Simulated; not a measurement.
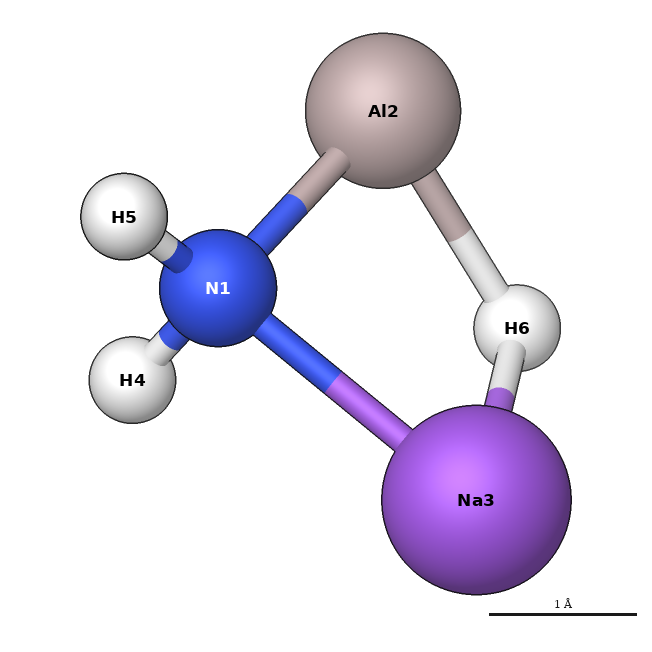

Atoms carry their numbers in the input. Computed geometry: PBE0-D4/def2-TZVP optimisation. No frequency run is at hand to confirm it as a minimum.

Give the bond lengths.

```
  bond  length (Å)
N1–Al2       1.947
N1–Na3       2.284
 N1–H4       1.020
 N1–H5       1.013
Al2–H6       1.833
Na3–H6       2.064
```

Time and hardware: the PBE0-D4/def2-TZVP run behind this (6 atoms in its input) took 21 s (wall time) on 2 threads of Arm Neoverse V1. The host was shared, and the program was a development build.
